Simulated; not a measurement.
Run report: Hg2SO, single-point calculation

The run: single-point calculation of Hg2SO (P-4m2, 8 atoms in the cell). Method and program: DFT, PBE, plane waves, PAW, no spin polarisation.

The structure was built on a prototype by a generator; it need not be a known phase. The geometry comes from this level: r2SCAN (a point of a series of volumes). It belongs to a series of runs on one base structure; here: volume +4%. Figures and captions count atoms from 1; the log counts them from 0 in places.

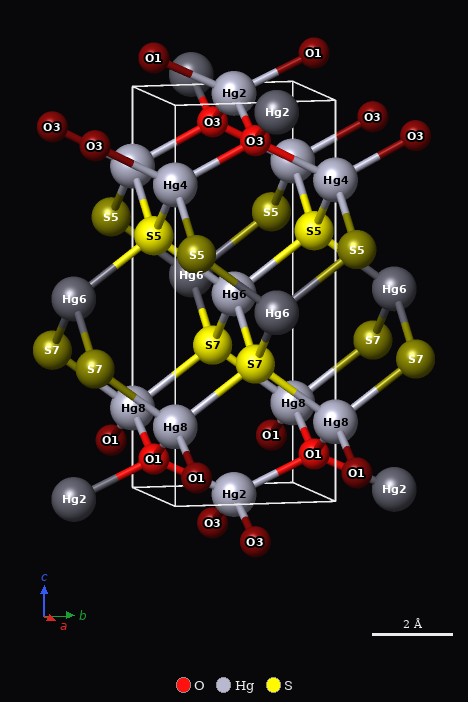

Figure 1. The input geometry (ball-and-stick view of the cell of the calculation, seen slightly off an axis; neighbours outside the cell are drawn fainter; atoms are numbered from 1 in the order of the input). An atom can appear more than once, as a periodic image.

The input
```yaml
crystal:
  lattice:
    - [4.1664339736, 0.0, 0.0]
    - [0.0, 4.1664339736, 0.0]
    - [0.0, 0.0, 10.1465126972]
  atoms:
    - { symbol: O, position: [0.5, 0.0, 0.0944327512] }
    - { symbol: Hg, position: [0.5, 0.5, 0.0] }
    - { symbol: O, position: [0.0, 0.5, 0.9055672488] }
    - { symbol: Hg, position: [0.0, 0.0, 0.8015977107] }
    - { symbol: S, position: [0.5, 0.0, 0.6512974947] }
    - { symbol: Hg, position: [0.5, 0.5, 0.5] }
    - { symbol: S, position: [0.0, 0.5, 0.3487025053] }
    - { symbol: Hg, position: [0.0, 0.0, 0.1984022893] }
kpoints:
  mp_grid: { grid: [2, 2, 2] }
hamiltonian:
  xc: pbe
scf:
  occupations: { method: fermi_dirac, width: 0.02 }
  n_extra_bands: 6
output:
  forces: true
  stress: true
  eigenvalues: true
basis:
  ecutwfc: 260
```

Hardware: 2 threads of Arm Neoverse V1, 24 GiB of memory available, shared host.

Run as:
```bash
dft run input.yaml --threads 2 --pin off --max-ram 3686MiB --backend cpu --events-out ev --progress --plain --runs-dir out
```

Output
```
Warning: basis.ecutwfc = 260 eV is below the records' recommended 420 eV, and the density's cutoff is lower with it unless basis.ecutrho_ratio is high enough to keep the records' density cutoff: compare with a run at a higher cutoff
scf.n_extra_bands = 6 over 52 filled bands (N_el = 104.0): the run solves 58 bands
Engine: dft, aarch64-unknown-linux-gnu
Pseudopotentials: kind: paw
Pseudopotential: O, paw, valence charge 6, recommended cutoff 420 eV (normal), O.paw
Pseudopotential: Hg, paw, valence charge 20, recommended cutoff 420 eV (normal), Hg.paw
Pseudopotential: S, paw, valence charge 6, recommended cutoff 420 eV (normal), S.paw
Functional definition: PBE
  parameter kappa = 0.804
  parameter beta = 0.06672455060314922
  exchange = pbe_x(kappa = kappa, mu = beta*pi^2/3)
  correlation = pbe_c(beta = beta)
Crystal: 8 atoms, lattice volume = 176.135 Å³
Basis set: ecut = 260 eV, 1699 PW (Γ), exchange–correlation on 48×48×108 points (8 copies of the dense FFT grid, shifted against one another)
Bands: 58, of which v1, the nominal top of the filled ones, is band 52 counted from 1 (51 counted from 0)
Symmetry: 8 space group operations
Space group: P-4m2 (ITA 115), of the structure as read, at distance tolerance 5.6e-5 Å
k-points: 6 of 8
Non-local potential: O, projectors of the file, l = 0: 2, l = 1: 2, l = 2: 1
Non-local potential: Hg, projectors of the file, l = 0: 3, l = 1: 2, l = 2: 2, l = 3: 1
Non-local potential: S, projectors of the file, l = 0: 2, l = 1: 2, l = 2: 2
PAW form: soft (Blöchl's): semilocal exchange-correlation on the pseudo side does not see the compensation charge
PAW one-centre angular grid: O, 110 points (default); XC on 64 Gauss nodes
PAW one-centre angular grid: Hg, 590 points (default); XC on 64 Gauss nodes
PAW one-centre angular grid: S, 110 points (default); XC on 64 Gauss nodes
Initial density: superposition of atomic densities (neutral atoms: chi_scale 0, normalization atom), corrected by the library's trained network
Initial wavefunctions: pseudopotential atomic-orbital guess
Functional: x = pbe(κ = 0.804, μ = 0.2195149727645171), c = pbe(β = 0.06672455060314922)
SCF iter   1: F=—  HF=-58181.924130 eV  |F-HF|=—  |Δ(HF+E_count)|=         —  Δρ=3.08e-2  dr2=7.77e-1  ethr=1.77e-3  ⟨swp⟩=6.2  Hψ=1194  notcnv=0
preconditioner: auto → Resta (q_TF=auto, 2.499 Å⁻¹)  ε∞=8.1  [insulator: Δε(μ)=0.221 eV  Ē_g=8.917 eV  σ=0.020 eV  W_gap=0.99  n_scr=56 (ndim 8)  ℏωp=23.7 eV  f_vac=0.115  D(μ)=0.15/eV (n_scr^D=0)  ε∞_Penn≈8.1]
SCF iter   2: F=—  HF=-58181.790342 eV  |F-HF|=—  |Δ(HF+E_count)|=   1.34e-1  Δρ=1.43e-2  dr2=4.29e-1  ethr=7.47e-4  ⟨swp⟩=2.0  Hψ=662  notcnv=0  defer=10
preconditioner: auto → LDOS  [insulator: Δε(μ)=0.869 eV  Ē_g=9.025 eV  σ=0.020 eV  W_gap=0.66  n_scr=56 (ndim 8)  ℏωp=23.7 eV  f_vac=0.116  D(μ)=9.04/eV (n_scr^D=76)  ε∞_Penn≈7.9  β→1.0]
SCF iter   3: F=—  HF=-58181.758080 eV  |F-HF|=—  |Δ(HF+E_count)|=   3.23e-2  Δρ=4.95e-3  dr2=4.90e-2  ethr=4.13e-4  ⟨swp⟩=2.0  Hψ=367  notcnv=0  defer=10
SCF iter   4: F=—  HF=-58181.756639 eV  |F-HF|=—  |Δ(HF+E_count)|=   1.44e-3  Δρ=1.60e-3  dr2=4.63e-3  ethr=4.71e-5  ⟨swp⟩=2.0  Hψ=448  notcnv=0  defer=10
SCF iter   5: F=—  HF=-58181.756048 eV  |F-HF|=—  |Δ(HF+E_count)|=   5.91e-4  Δρ=4.59e-4  dr2=5.29e-4  ethr=4.45e-6  ⟨swp⟩=2.2  Hψ=543  notcnv=0  defer=10
SCF iter   6: F=—  HF=-58181.755978 eV  |F-HF|=—  |Δ(HF+E_count)|=   6.95e-5  Δρ=2.16e-4  dr2=1.52e-4  ethr=5.09e-7  ⟨swp⟩=2.0  Hψ=517  notcnv=0  defer=10
SCF iter   7: F=—  HF=-58181.755949 eV  |F-HF|=—  |Δ(HF+E_count)|=   2.94e-5  Δρ=1.03e-4  dr2=2.01e-5  ethr=1.46e-7  ⟨swp⟩=2.0  Hψ=526  notcnv=0  defer=10
SCF iter   8: F=—  HF=-58181.755763 eV  |F-HF|=—  |Δ(HF+E_count)|=   1.86e-4  Δρ=2.27e-5  dr2=1.50e-6  ethr=1.94e-8  ⟨swp⟩=2.0  Hψ=536  notcnv=0  defer=10
SCF iter   9: F=—  HF=-58181.755763 eV  |F-HF|=—  |Δ(HF+E_count)|=   8.38e-8  Δρ=9.76e-6  dr2=2.94e-7  ethr=1.44e-9  ⟨swp⟩=2.0  Hψ=530  notcnv=0  defer=10
SCF iter  10: F=-58181.755763 eV  HF=-58181.755763 eV  |F-HF|=2.44e-8  |Δ(HF+E_count)|=   1.68e-8  Δρ=3.18e-6  dr2=3.01e-8  ethr=9.62e-11  ⟨swp⟩=8.2  Hψ=1277  notcnv=0
SCF 1 converged in 10 iterations: F = -58181.755763 eV  dr2 = 3.01e-8
  greatest PAW one-centre occupation: 1.003 electrons in one spin orbital (limit 2), on the Hg atom at site 1 (counted from 0), in its partial waves of l = 1
```

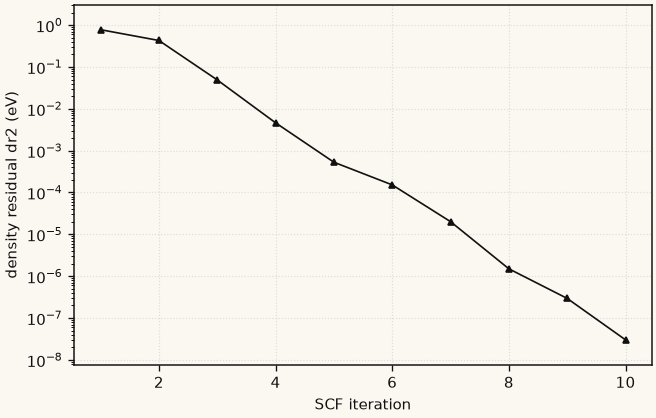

Figure 2. Convergence of the self-consistent field: density residual dr2 against the SCF iteration. The residual falls at every step.

```
SCF converged after 10 iterations
Free energy (F): -58181.755763 eV
Harris-Foulkes:  -58181.755763 eV  (|F-HF|=2.44e-8)
Internal energy: -58181.745736 eV  (E = F + TS)
E sigma→0 (E₀):  -58181.750749 eV
Entropy (-TS):   -0.010027 eV (-1.253 meV/atom)
Fermi energy:    8.190600 eV
--- Per-component energies (eV) ---
  E_band       = -1951.794694
  E_kinetic    = 3002.412081
  E_local      = -14557.499377  (includes V_loc(G=0)·N_el)
  E_nonlocal   = 412.656506
  E_hartree    = 6216.352539
  E_xc         = -1225.411482
  E_vxc        = -1414.568763  (∫ρ·V_xc dr)
  E_paw        = -41278.016689  (= ΣΔE_a)
  E_vpaw       = -1827.537794  (= ΣTr[D̂ρ^β])
  E_aug_tail   = 0.035753  (compensation charges beyond the density's cutoff)
  E_ewald      = -10752.275068
  E_smearing   = -0.010027  (= −TS)
  E_closure    = 0.000000  (closes the sum)
  Σ components = -58181.755763   (vs F -58181.755763, Δ=0.00e0)
--- Forces (eV/Å), atoms counted from 1 ---
  atom   1  O      0.00000000     0.00000000    -0.07897980
  atom   2  Hg    -0.00000000     0.00000000     0.00000000
  atom   3  O      0.00000000     0.00000000     0.07897980
  atom   4  Hg     0.00000000     0.00000000    -0.01763336
  atom   5  S     -0.00000000     0.00000000    -0.09483275
  atom   6  Hg     0.00000000     0.00000000     0.00000000
  atom   7  S     -0.00000000     0.00000000     0.09483275
  atom   8  Hg     0.00000000     0.00000000     0.01763336
  max |Σ_I F_I| component: 1.39e-17 eV/Å
--- Stress (GPa, compression-positive) ---
        1.174143       0.000000       0.000000
        0.000000       1.174143       0.000000
        0.000000       0.000000       0.528335
  P = ⅓ Tr σ = 0.9589 GPa (9.589 kbar)
--- Band table (eV; the first three rows and the last of 6) ---
  k-point 0: bands = ["-106.2178", "-105.8066", "-105.8062", "-105.3280", "-54.5391", "-54.5391", "-54.5315", "-54.1839", "-54.1839", "-54.1519", "-54.1474", "-54.0911", "-54.0911", "-53.7185", "-53.6606", "-53.6606", "-9.0773", "-8.8609", "-4.2267", "-3.9070", "1.5348", "1.6672", "1.6672", "1.6823", "1.9188", "1.9890", "1.9890", "2.0648", "2.0648", "2.1605", "2.2899", "2.3266", "2.5788", "2.5866", "2.5866", "2.6070", "2.7093", "3.0822", "3.2436", "3.2799", "4.4432", "5.8440", "5.9724", "5.9724", "6.1452", "7.1414", "7.1414", "7.1819", "7.2748", "7.2748", "8.1480", "8.1480", "8.1977", "10.5327", "10.5624", "11.6365", "12.5405", "13.4479"]
  k-point 1: bands = ["-106.2173", "-105.8062", "-105.8056", "-105.3275", "-54.5369", "-54.5369", "-54.5274", "-54.1820", "-54.1820", "-54.1462", "-54.1449", "-54.0892", "-54.0892", "-53.7145", "-53.6587", "-53.6587", "-9.0772", "-8.8601", "-4.2270", "-3.9068", "1.5302", "1.6737", "1.6737", "1.7100", "1.9310", "1.9310", "1.9714", "2.1446", "2.1446", "2.1741", "2.3138", "2.3424", "2.5259", "2.5518", "2.5518", "2.6087", "2.7186", "3.1090", "3.1895", "3.2584", "4.6211", "5.7516", "6.1320", "6.1320", "6.1485", "6.7644", "6.7644", "6.9876", "7.5481", "7.5481", "8.1467", "8.1467", "9.0592", "9.1840", "11.4474", "11.5585", "12.4725", "12.9993"]
  k-point 2: bands = ["-106.2177", "-105.8064", "-105.8062", "-105.3279", "-54.5415", "-54.5347", "-54.5310", "-54.1865", "-54.1799", "-54.1509", "-54.1473", "-54.0939", "-54.0872", "-53.7180", "-53.6633", "-53.6569", "-8.8930", "-8.8711", "-3.9016", "-3.9005", "1.7264", "1.7488", "1.8004", "1.8165", "2.0000", "2.0456", "2.1634", "2.2476", "2.3281", "2.3905", "2.4662", "2.4948", "2.5648", "2.5954", "2.6649", "2.7701", "2.9851", "2.9907", "3.0338", "3.2009", "3.6456", "3.8134", "4.5389", "4.6982", "6.6623", "6.7150", "6.9776", "6.9804", "7.5264", "7.6177", "7.6435", "7.7183", "9.8657", "10.0473", "10.9546", "10.9574", "14.1176", "14.1777"]
  k-point 5: bands = ["-106.2179", "-105.8065", "-105.8063", "-105.3281", "-54.5376", "-54.5376", "-54.5316", "-54.1827", "-54.1827", "-54.1505", "-54.1486", "-54.0901", "-54.0901", "-53.7185", "-53.6597", "-53.6597", "-8.7956", "-8.7956", "-3.7331", "-3.7331", "1.8073", "1.8289", "1.8402", "1.8537", "2.0444", "2.0444", "2.1500", "2.2580", "2.3425", "2.3978", "2.6729", "2.7333", "2.7333", "2.7404", "2.7502", "2.8990", "2.8990", "3.0510", "3.3315", "3.3315", "3.7931", "3.8749", "4.1226", "4.2227", "5.9088", "5.9088", "6.2524", "6.2524", "6.3000", "6.6984", "6.8256", "7.3236", "11.6545", "11.6927", "12.0478", "12.5046", "12.7493", "12.7493"]
```

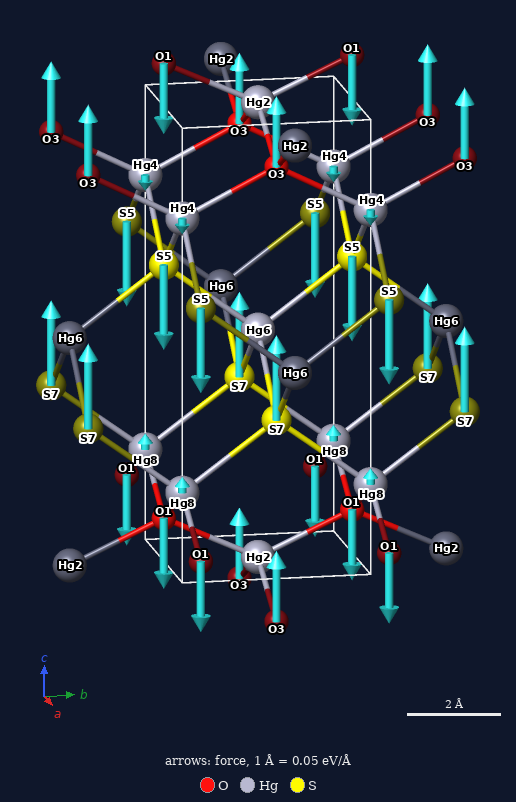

Figure 3. Forces on the atoms as teal arrows (ball-and-stick view of the cell of the calculation, seen slightly off an axis; neighbours outside the cell are drawn fainter; atoms are numbered from 1 in the order of the input). The largest act on S5, S7 (0.09 eV/Å); O1, O3 (0.08 eV/Å). 

Summary

```json
{"quantity": "outcome", "value": "converged"}
{"quantity": "space group (tolerance 0.01 Å)", "value": "P-4m2 (115)"}
{"quantity": "electrons treated", "value": "104"}
{"quantity": "free energy", "value": "−58181.7558 eV"}
{"quantity": "Fermi energy", "value": "8.191 eV"}
{"quantity": "band gap", "value": "0.05 eV"}
{"quantity": "pressure", "value": "0.96 GPa"}
{"quantity": "largest force (length of the vector)", "value": "0.095 eV/Å"}
{"quantity": "wall time", "value": "1.2 s (CPU time 2.2 s)"}
{"quantity": "peak memory", "value": "0.33 GiB"}
```

Remarks

Warnings of the run: the cutoff is below the recommended one. Spin–orbit coupling is left out, which matters for Hg. The k-point mesh is coarse for a cell of this size, so the results may not be converged.
